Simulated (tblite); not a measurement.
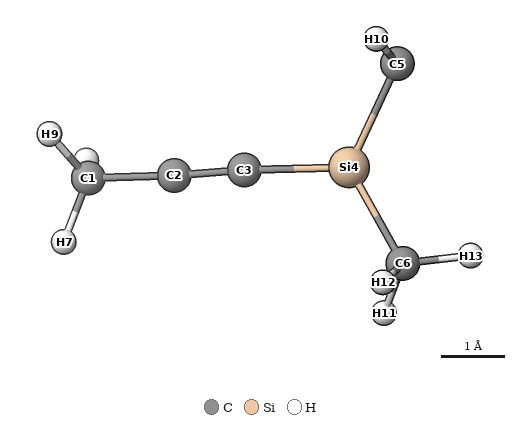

**Figure 1.** The starting structure (ball-and-stick view, seen at a tilt; atoms are numbered from 1 in the order of the input). Bond lengths as drawn: C–C 1.20 to 1.46 Å, C–H 1.08 to 1.11 Å and C–Si 1.78 to 1.86 Å.

## Geometry relaxation, with input and output: C₅H₇Si (charge +1) (part 1 of 2)

- system: C₅H₇Si, charge +1
- method: GFN2-xTB geometry optimisation, gas phase (tblite 0.8.0)

**The input**
```
{"job": {"kind": "relax", "xc": "GFN2-xTB", "basis": "xTB"}, "charge": 1, "multiplicity": 1}
C      3.748400    -0.206900    -0.125200
C      2.319300     0.014800     0.087800
C      1.147600     0.166100     0.315000
Si    -0.591200     0.434100     0.556300
C     -1.504300    -0.775400     1.635800
C     -1.392100     1.905700    -0.142900
H      4.195900     0.693400    -0.586800
H      3.884900    -1.050900    -0.791800
H      4.253400    -0.438100     0.827000
H     -1.308000    -0.523400     2.688400
H     -0.956100     2.150100    -1.123200
H     -1.172300     2.754800     0.535400
H     -2.484200     1.804900    -0.192600
```

The first line tells a small driver script what to run in tblite; the rest is the geometry in Å.

Run on 1 CPU thread, shared host.

Launch command:
```bash
OMP_NUM_THREADS=1 python <driver script> task.json out
```

**What the program printed**
```
step      E/eV     max force
  0    -417.28227    2.704
  1    -417.37581    2.971
  2    -417.39753    2.134
  3    -417.43373    0.435
  4    -417.44344    0.415
  5    -417.47302    0.540
  6    -417.48294    0.404
  7    -417.49527    0.296
  8    -417.50363    0.402
  9    -417.51436    0.414
 10    -417.52302    0.248
 11    -417.52919    0.195
 12    -417.53227    0.172
 13    -417.53409    0.150
 14    -417.53592    0.119
 15    -417.53850    0.154
 16    -417.54177    0.198
 17    -417.54472    0.169
 18    -417.54671    0.107
 19    -417.54852    0.121
 20    -417.55092    0.164
 21    -417.55360    0.203
 22    -417.55606    0.191
 23    -417.55814    0.125
 24    -417.56042    0.163
 25    -417.56468    0.263
 26    -417.57396    0.275
 27    -417.58831    0.403
 28    -417.60540    0.460
 29    -417.63159    0.804
 30    -417.70361    1.122
 31    -417.82711    1.727
 32    -417.99164    2.422
 33    -418.15851    3.296
 34    -418.06865    3.830
 35    -418.59477    3.572
 36    -418.73399    2.655
 37    -419.09758    2.294
 38    -419.20750    2.086
 39    -419.36679    1.876
 40    -419.48592    0.997
 41    -419.59740    1.248
 42    -419.72402    1.356
 43    -419.81838    1.479
 44    -419.87344    0.870
 45    -419.96149    0.746
 46    -419.99289    0.708
 47    -420.02466    0.629
 48    -420.04879    0.375
 49    -420.07276    0.459
 50    -420.09248    0.403
 51    -420.10993    0.360
 52    -420.12119    0.305
 53    -420.12930    0.380
 54    -420.13660    0.233
 55    -420.14332    0.314
 56    -420.14901    0.233
 57    -420.15288    0.183
 58    -420.15583    0.158
 59    -420.15919    0.227
 60    -420.16337    0.279
 61    -420.16830    0.231
 62    -420.17267    0.191
 63    -420.17610    0.203
 64    -420.17934    0.178
 65    -420.18264    0.204
 66    -420.18532    0.159
 67    -420.18734    0.120
 68    -420.18926    0.115
 69    -420.19169    0.148
 70    -420.19497    0.229
 71    -420.19884    0.249
 72    -420.20288    0.280
 73    -420.20766    0.362
 74    -420.21436    0.334
 75    -420.22358    0.309
 76    -420.23368    0.327
 77    -420.24217    0.322
 78    -420.24928    0.415
 79    -420.25616    0.282
 80    -420.26557    0.479
 81    -420.27837    0.611
 82    -420.29191    0.353
 83    -420.29947    0.219
 84    -420.30496    0.401
 85    -420.30841    0.235
 86    -420.31174    0.183
 87    -420.31490    0.125
 88    -420.31679    0.085
 89    -420.31775    0.082
 90    -420.31819    0.069
 91    -420.31843    0.046
 92    -420.31864    0.040
 93    -420.31890    0.035
 94    -420.31907    0.035
 95    -420.31918    0.029
 96    -420.31926    0.026
 97    -420.31937    0.027
 98    -420.31952    0.032
 99    -420.31968    0.033
100    -420.31984    0.039
101    -420.31998    0.030
102    -420.32008    0.027
103    -420.32017    0.023
104    -420.32024    0.032
105    -420.32029    0.036
106    -420.32032    0.027
107    -420.32034    0.015
108    -420.32035    0.009
```

**Trajectory as extended XYZ (Å, eV, eV/Å), 36 of the 109 frames kept, from step=0 to step=108**
```
13
Properties=species:S:1:pos:R:3:forces:R:3 step=0 energy=-417.28227
C     3.7484   -0.2069   -0.1252   -0.8780   0.6070   0.2810
C     2.3193    0.0148    0.0878    2.6310  -0.5700  -0.2490
C     1.1476    0.1661    0.3150    0.0640  -0.0020  -0.1440
Si   -0.5912    0.4341    0.5563   -0.8750  -1.5410   1.2340
C    -1.5043   -0.7754    1.6358    0.6090   0.6400  -0.2050
C    -1.3921    1.9057   -0.1429   -0.5080   1.5940  -0.3320
H     4.1959    0.6934   -0.5868   -0.1850  -0.4240   0.2750
H     3.8849   -1.0509   -0.7918   -0.0460  -0.0980  -0.1470
H     4.2534   -0.4381    0.8270   -0.2780   0.2120  -0.3090
H    -1.3080   -0.5234    2.6884   -0.2690  -0.2960   0.0110
H    -0.9561    2.1501   -1.1232   -0.3650   0.0030   0.1700
H    -1.1723    2.7548    0.5354   -0.1800  -0.2280  -0.3850
H    -2.4842    1.8049   -0.1926    0.2790   0.1030  -0.2010
13
Properties=species:S:1:pos:R:3:forces:R:3 step=3 energy=-417.43373
C     3.7418   -0.1994   -0.1232    0.0380  -0.0700  -0.0560
C     2.3513    0.0026    0.0900    0.1920  -0.1830   0.1050
C     1.1681    0.1642    0.3049   -0.0200   0.0240  -0.1700
Si   -0.6044    0.4059    0.5788    0.1970   0.0220   0.0000
C    -1.4909   -0.7645    1.6394    0.1140  -0.0230   0.1060
C    -1.4007    1.9345   -0.1475    0.0590  -0.0610   0.0790
H     4.1917    0.6832   -0.5792    0.0190  -0.0100   0.0510
H     3.8826   -1.0494   -0.7936   -0.0210   0.0200  -0.0530
H     4.2449   -0.4305    0.8183   -0.0560   0.1170  -0.0130
H    -1.3190   -0.5353    2.6905   -0.2460  -0.2530   0.2540
H    -0.9673    2.1518   -1.1222   -0.1810   0.0670  -0.0770
H    -1.1772    2.7561    0.5278   -0.0730   0.2160  -0.0430
H    -2.4798    1.8100   -0.2009   -0.0230   0.1340  -0.1820
13
Properties=species:S:1:pos:R:3:forces:R:3 step=6 energy=-417.48294
C     3.7528   -0.2090   -0.1311    0.0010   0.0310   0.0690
C     2.3712   -0.0278    0.1088   -0.3960   0.0720  -0.0380
C     1.1818    0.1653    0.2704    0.2430  -0.0710  -0.1210
Si   -0.5799    0.4070    0.5877   -0.2240   0.1480   0.1940
C    -1.4654   -0.7646    1.6610    0.1930   0.0970  -0.0140
C    -1.3963    1.9369   -0.1392   -0.0800   0.1680  -0.1020
H     4.1946    0.6812   -0.5707    0.0330   0.0850  -0.0740
H     3.8812   -1.0492   -0.8057    0.1280  -0.1360  -0.1010
H     4.2383   -0.4113    0.8175    0.2130  -0.0940   0.1300
H    -1.3663   -0.5840    2.7323   -0.1590  -0.1590   0.0510
H    -1.0001    2.1625   -1.1319    0.0280  -0.0220   0.0610
H    -1.1916    2.7895    0.5156   -0.0520  -0.0870  -0.1230
H    -2.4790    1.8329   -0.2316    0.0730  -0.0330   0.0690
13
Properties=species:S:1:pos:R:3:forces:R:3 step=9 energy=-417.51436
C     3.7624   -0.2170   -0.1295   -0.0420  -0.0380  -0.0030
C     2.3691   -0.0460    0.1106    0.2660   0.0250  -0.1240
C     1.1807    0.1618    0.2338   -0.3990   0.0190   0.1070
Si   -0.5800    0.4386    0.6164    0.1310   0.1800  -0.0090
C    -1.4178   -0.7544    1.6839    0.0840  -0.0180   0.0740
C    -1.4015    1.9535   -0.1458   -0.0040  -0.0590  -0.0300
H     4.1977    0.6859   -0.5720   -0.0970  -0.1420   0.0460
H     3.8995   -1.0589   -0.8204    0.0830   0.1610   0.2010
H     4.2613   -0.4099    0.8268   -0.0040  -0.0630  -0.1970
H    -1.4285   -0.6482    2.7689   -0.0470  -0.0760  -0.0820
H    -1.0161    2.1687   -1.1379    0.1780  -0.0130  -0.1170
H    -1.2094    2.8112    0.4926    0.0090   0.1200   0.0360
H    -2.4763    1.8441   -0.2442   -0.1570  -0.0940   0.0970
13
Properties=species:S:1:pos:R:3:forces:R:3 step=12 energy=-417.53227
C     3.7593   -0.2209   -0.1260   -0.0740   0.0220  -0.0310
C     2.3622   -0.0447    0.0997   -0.0550   0.0080   0.0380
C     1.1680    0.1565    0.2252    0.1390  -0.0320   0.0970
Si   -0.5775    0.4745    0.6369    0.0790  -0.0120  -0.0020
C    -1.3798   -0.7469    1.6960    0.0680  -0.0050  -0.0510
C    -1.4079    1.9637   -0.1559    0.0070   0.0370   0.0270
H     4.1900    0.6776   -0.5713   -0.0350   0.0130   0.0130
H     3.9214   -1.0543   -0.8103   -0.0110  -0.0310   0.0190
H     4.2778   -0.4207    0.8155   -0.1130  -0.0010  -0.0430
H    -1.4639   -0.6882    2.7773    0.0180  -0.0270  -0.0220
H    -1.0028    2.1675   -1.1481   -0.0090  -0.0380   0.0220
H    -1.2187    2.8287    0.4799   -0.0380   0.0870  -0.0560
H    -2.4868    1.8364   -0.2358    0.0240  -0.0220  -0.0110
13
Properties=species:S:1:pos:R:3:forces:R:3 step=15 energy=-417.53850
C     3.7513   -0.2207   -0.1313    0.1020  -0.0290  -0.0240
C     2.3628   -0.0458    0.1012    0.0290  -0.0270   0.0020
C     1.1732    0.1520    0.2399   -0.0900   0.0160   0.0900
Si   -0.5654    0.4860    0.6427   -0.1210   0.0840   0.0460
C    -1.3575   -0.7464    1.6943    0.0390  -0.0230  -0.0060
C    -1.4076    1.9706   -0.1539    0.0240   0.0020   0.0120
H     4.1819    0.6776   -0.5693    0.0090   0.0840  -0.0520
H     3.9250   -1.0569   -0.8047   -0.0420  -0.0730  -0.0910
H     4.2644   -0.4235    0.8067   -0.0020  -0.0060   0.1260
H    -1.4719   -0.7056    2.7745    0.0440  -0.0150  -0.0710
H    -1.0008    2.1617   -1.1487   -0.0290  -0.0200   0.0280
H    -1.2278    2.8494    0.4673   -0.0330   0.0200  -0.0560
H    -2.4863    1.8309   -0.2357    0.0680  -0.0120  -0.0040
13
Properties=species:S:1:pos:R:3:forces:R:3 step=19 energy=-417.54852
C     3.7500   -0.2260   -0.1414   -0.0710  -0.0090   0.0560
C     2.3586   -0.0507    0.1027   -0.0540  -0.0190   0.0250
C     1.1733    0.1453    0.2882    0.0630   0.0160   0.0370
Si   -0.5639    0.5275    0.6679    0.0390  -0.0070   0.0590
C    -1.3062   -0.7541    1.6868   -0.0110  -0.0860  -0.0420
C    -1.4044    1.9876   -0.1521   -0.0140   0.0320  -0.0460
H     4.1677    0.6862   -0.5754    0.0130  -0.1200   0.0130
H     3.9241   -1.0706   -0.8107   -0.0440   0.0870  -0.0200
H     4.2433   -0.4301    0.8115    0.0500   0.0400  -0.0290
H    -1.4755   -0.7431    2.7564    0.0740  -0.0240   0.0430
H    -0.9981    2.1473   -1.1496   -0.0070   0.0370  -0.0720
H    -1.2513    2.8939    0.4327    0.0030   0.0240   0.0030
H    -2.4763    1.8162   -0.2340   -0.0410   0.0260  -0.0270
13
Properties=species:S:1:pos:R:3:forces:R:3 step=22 energy=-417.55606
C     3.7429   -0.2336   -0.1370   -0.1110   0.0350   0.0030
C     2.3511   -0.0583    0.1089   -0.1270   0.0480   0.1350
C     1.1736    0.1480    0.3358    0.1130   0.0160   0.0010
Si   -0.5662    0.5539    0.6948   -0.0070  -0.0480  -0.0700
C    -1.2818   -0.7803    1.6722    0.0450   0.0370  -0.0040
C    -1.4029    2.0018   -0.1592   -0.0100   0.0010  -0.0020
H     4.1630    0.6714   -0.5803   -0.0030  -0.0160   0.0290
H     3.9080   -1.0639   -0.8241   -0.0050  -0.0250   0.0570
H     4.2409   -0.4258    0.8171    0.0300  -0.0310  -0.1040
H    -1.4499   -0.7644    2.7446    0.0800  -0.0630   0.0080
H    -0.9988    2.1457   -1.1631   -0.0230   0.0250   0.0410
H    -1.2644    2.9226    0.4115    0.0050  -0.0420  -0.0580
H    -2.4743    1.8122   -0.2383    0.0140   0.0620  -0.0350
13
Properties=species:S:1:pos:R:3:forces:R:3 step=25 energy=-417.56468
C     3.7187   -0.2369   -0.1358    0.1550  -0.0330  -0.0230
C     2.3386   -0.0584    0.1369    0.1510   0.0140   0.0360
C     1.1752    0.1556    0.4022   -0.2540   0.0600   0.0290
Si   -0.5689    0.5766    0.7084   -0.1670   0.0190  -0.0700
C    -1.2443   -0.8032    1.6508    0.0710   0.0670   0.1120
C    -1.4015    2.0151   -0.1654   -0.0140  -0.0260  -0.0180
H     4.1530    0.6566   -0.5810   -0.0520   0.1300  -0.0270
H     3.8856   -1.0630   -0.8252   -0.0810  -0.0960   0.0210
H     4.2353   -0.4288    0.8039    0.0730  -0.0790   0.0460
H    -1.4019   -0.7973    2.7286    0.0890  -0.0900  -0.0800
H    -1.0005    2.1452   -1.1707    0.0210   0.0180  -0.0170
H    -1.2780    2.9525    0.3781    0.0390  -0.0330   0.0150
H    -2.4701    1.8153   -0.2478   -0.0330   0.0490  -0.0250
13
Properties=species:S:1:pos:R:3:forces:R:3 step=28 energy=-417.60540
C     3.6257   -0.2541   -0.1237    0.1920  -0.0310   0.2990
C     2.2724   -0.0392    0.3055    0.3940  -0.0650  -0.2090
C     1.1489    0.2080    0.7072   -0.2350  -0.1910  -0.1970
Si   -0.6419    0.6726    0.7500    0.0960  -0.0680   0.0930
C    -1.0278   -0.8730    1.5664    0.3230   0.1800   0.1500
C    -1.4075    2.0767   -0.2107   -0.0630  -0.0110  -0.1030
H     4.0887    0.6189   -0.5886   -0.3640   0.1480  -0.0380
H     3.7541   -1.0901   -0.8147   -0.4580   0.0360  -0.0120
H     4.2547   -0.4762    0.7389   -0.0830  -0.0330   0.2560
H    -1.1349   -0.9960    2.6490    0.1900  -0.0240  -0.2240
H    -1.0008    2.1561   -1.2104    0.1950  -0.1020  -0.3310
H    -1.3250    3.0661    0.2195    0.1530   0.1630   0.3870
H    -2.4652    1.8595   -0.3051   -0.3400  -0.0040  -0.0710
13
Properties=species:S:1:pos:R:3:forces:R:3 step=31 energy=-417.82711
C     3.5173   -0.2697   -0.0493   -0.5140  -0.0580   0.2280
C     2.1967    0.0227    0.5745   -0.0120  -0.4040  -0.1080
C     1.0775    0.2510    1.0638    0.2530  -1.4640  -0.8810
Si   -0.7914    0.7495    0.7711    0.3450   0.2410   0.0790
C    -0.6117   -0.8565    1.4815    1.1370   0.6190   0.0660
C    -1.4470    2.1576   -0.3076    0.0160  -0.0990  -0.1090
H     3.9080    0.6206   -0.5939   -0.4440  -0.5850   0.3510
H     3.4703   -1.1522   -0.7440   -0.5510   0.9600   0.3690
H     4.3124   -0.5966    0.6458   -0.6160   0.5180   0.2310
H    -0.6702   -1.3161    2.4918    0.3190   0.6960  -0.6480
H    -0.9557    2.1676   -1.3012   -0.3090  -0.2380   0.3410
H    -1.3356    3.1884    0.0604    0.0750  -0.3550   0.3090
H    -2.5292    1.9630   -0.4099    0.3010   0.1690  -0.2270
13
Properties=species:S:1:pos:R:3:forces:R:3 step=34 energy=-418.06865
C     3.5248   -0.2644    0.0416   -2.1990   0.1910  -1.8310
C     2.2285    0.0679    0.6458   -2.1750  -0.6600   1.1370
C     1.0365    0.1735    1.0419    1.4620  -2.0750  -0.4660
Si   -0.8820    0.6933    0.7173   -1.1430   3.2480  -1.6780
C    -0.3884   -0.7163    1.5091    2.6220  -0.2700  -0.3660
C    -1.4893    2.1563   -0.3686    0.3540  -0.0780   0.2550
H     3.7327    0.6830   -0.5824    0.4030  -1.6160   0.8430
H     3.2422   -1.1622   -0.6524    0.5780   1.5580   0.6830
H     4.3148   -0.6679    0.6584   -0.0270   0.7490   0.3620
H    -0.4128   -1.3562    2.3420    0.2510  -0.2690   0.7420
H    -0.8892    2.1448   -1.3562   -1.2500   0.0100   1.2300
H    -1.2530    3.1501    0.1481   -0.4010  -1.1840  -0.5990
H    -2.6235    2.0273   -0.4616    1.5240   0.3970  -0.3110
13
Properties=species:S:1:pos:R:3:forces:R:3 step=37 energy=-419.09758
C     3.4201   -0.2843    0.0113    0.1580   0.1450   0.9750
C     2.2383    0.0084    0.7671   -0.2970  -0.1560   0.0710
C     1.0803    0.0828    1.1558   -0.5430  -1.7160   0.1180
Si   -0.9007    0.7799    0.7288    0.0330  -1.1140   0.7840
C    -0.1933   -0.6944    1.4761    0.3250   2.1810  -0.6320
C    -1.4788    2.1936   -0.3810   -0.0390  -0.0130   0.1380
H     3.6685    0.6049   -0.5464    0.4670   0.0920  -0.2490
H     3.1221   -1.0957   -0.6299    0.1870  -0.2900  -0.5350
H     4.2512   -0.6253    0.6587   -0.3510   0.4370  -0.3450
H    -0.2453   -1.4593    2.2701   -0.1270   0.8730  -0.4700
H    -0.9585    2.1392   -1.3581   -0.2520   0.0750   0.3760
H    -1.2912    3.1961    0.0729   -0.0680  -0.6370  -0.2250
H    -2.5717    2.0834   -0.5422    0.5070   0.1230  -0.0050
13
Properties=species:S:1:pos:R:3:forces:R:3 step=40 energy=-419.48592
C     3.4376   -0.2740    0.0174    0.0490   0.1460  -0.1630
C     2.2397   -0.0251    0.7303   -0.1610  -0.0730   0.1150
C     1.0804   -0.0691    1.0693   -0.2950  -0.8570   0.4150
Si   -0.9062    0.8018    0.7322   -0.8990   0.0480   0.2130
C    -0.2088   -0.5938    1.4876    0.4180  -0.1120   0.3580
C    -1.4724    2.1739   -0.3624    0.0590  -0.1190   0.0380
H     3.6989    0.6086   -0.5517    0.4120   0.1120  -0.0700
H     3.1633   -1.0761   -0.6599    0.4500  -0.2360  -0.2830
H     4.2175   -0.5768    0.7024    0.3070   0.0590  -0.0640
H    -0.3146   -1.3625    2.2524   -0.1190   0.4430  -0.2190
H    -0.9766    2.1247   -1.3261    0.1890   0.1210  -0.2550
H    -1.2828    3.1251    0.1209    0.0760   0.4140   0.0070
H    -2.5346    2.0727   -0.5292   -0.4860   0.0550  -0.0930
13
Properties=species:S:1:pos:R:3:forces:R:3 step=43 energy=-419.81838
C     3.4811   -0.2658   -0.0306    0.0010  -0.1380   0.3250
C     2.1943   -0.1176    0.6189   -0.0650  -0.5410  -0.4030
C     1.0813   -0.3744    1.0407    1.4770  -0.0760  -0.0160
Si   -0.9907    0.9234    0.9050   -0.1690  -0.2350   0.0800
C    -0.2161   -0.5141    1.5348   -0.6090  -0.0130   0.0450
C    -1.4601    2.1873   -0.3400   -0.5130   0.3370   0.0400
H     3.8366    0.6002   -0.5830   -0.2600   0.2960   0.2120
H     3.4051   -1.0698   -0.7765    0.1220  -0.0070   0.3990
H     4.2164   -0.4917    0.7588   -0.1300  -0.0990  -0.4590
H    -0.5816   -1.2379    2.2474    0.2820  -0.0140   0.1390
H    -0.9658    2.1068   -1.3135    0.0880   0.0080   0.2380
H    -1.3313    3.1815    0.1027   -0.0050   0.1500  -0.2960
H    -2.5279    2.0013   -0.4817   -0.2200   0.3320  -0.3030
13
Properties=species:S:1:pos:R:3:forces:R:3 step=46 energy=-419.99289
C     3.4778   -0.2684   -0.0290    0.3790  -0.0950  -0.2370
C     2.2216   -0.1717    0.6310    0.0430  -0.0260  -0.2300
C     1.1473   -0.4035    1.1244   -0.6390  -0.0250   0.3030
Si   -1.0551    0.8943    0.8989    0.0670   0.0800  -0.1880
C    -0.2067   -0.5089    1.5360    0.3810   0.1340  -0.2790
C    -1.5093    2.2163   -0.3416   -0.1120  -0.0940   0.0510
H     3.7990    0.6335   -0.5544   -0.2980  -0.0260   0.1050
H     3.3938   -1.0933   -0.7379    0.1760   0.0390  -0.1310
H     4.2302   -0.5151    0.7013    0.4410  -0.1120   0.2320
H    -0.4908   -1.2680    2.2434   -0.1490   0.0100   0.2320
H    -0.9615    2.1178   -1.2921   -0.0690  -0.1050   0.3020
H    -1.3309    3.2264    0.0484   -0.1210  -0.0790  -0.0050
H    -2.5739    2.0698   -0.5455   -0.0970   0.2980  -0.1540
13
Properties=species:S:1:pos:R:3:forces:R:3 step=49 energy=-420.07276
C     3.5253   -0.2873   -0.0298   -0.3020  -0.1000   0.3310
C     2.2182   -0.2254    0.5878    0.3360  -0.2330   0.0930
C     1.1545   -0.4386    1.1266   -0.0680   0.1570  -0.0670
Si   -1.0848    0.8864    0.8880    0.1160  -0.0720  -0.0700
C    -0.1997   -0.4929    1.5430    0.0770  -0.0890  -0.0320
C    -1.5558    2.2181   -0.3321   -0.0980   0.0150   0.0520
H     3.7688    0.6503   -0.5304   -0.0510  -0.0940   0.0560
H     3.4572   -1.0969   -0.7539    0.2850   0.0110  -0.1720
H     4.3036   -0.5241    0.7058   -0.2150   0.0970  -0.1570
H    -0.5173   -1.2386    2.2756    0.0570   0.3120  -0.1150
H    -0.9688    2.1127   -1.2456    0.0240  -0.1710  -0.1080
H    -1.3450    3.2228    0.0401   -0.1110   0.0870   0.2040
H    -2.6148    2.1428   -0.5920   -0.0500   0.0780  -0.0150
13
Properties=species:S:1:pos:R:3:forces:R:3 step=52 energy=-420.12119
C     3.5356   -0.3136   -0.0214    0.0380   0.0270  -0.2120
C     2.2316   -0.3009    0.5682   -0.0100  -0.1870   0.2410
C     1.1658   -0.4665    1.1167    0.0180   0.0740  -0.0880
Si   -1.0762    0.8840    0.8700   -0.1310   0.0570  -0.0180
C    -0.1845   -0.4857    1.5276   -0.0580   0.0580  -0.0820
C    -1.5904    2.2228   -0.3155    0.0530   0.1290  -0.1820
H     3.7407    0.6419   -0.5024   -0.0180   0.0710   0.0370
H     3.5446   -1.0835   -0.7936    0.1720  -0.0700   0.0290
H     4.3145   -0.5064    0.7128   -0.0380  -0.0750   0.0280
H    -0.5432   -1.1644    2.2898    0.0950  -0.0360   0.1030
H    -0.9828    2.0815   -1.2159   -0.0280   0.0660  -0.0910
H    -1.3755    3.2257    0.0685   -0.0320  -0.0030   0.1050
H    -2.6388    2.1944   -0.6218   -0.0590  -0.1110   0.1290
```

Time and hardware: the GFN2-xTB geometry optimisation behind this (13 atoms in its input) took 0.99 s on one thread of Intel Xeon Platinum 8259CL. The machine was shared with other jobs, which can slow a run.
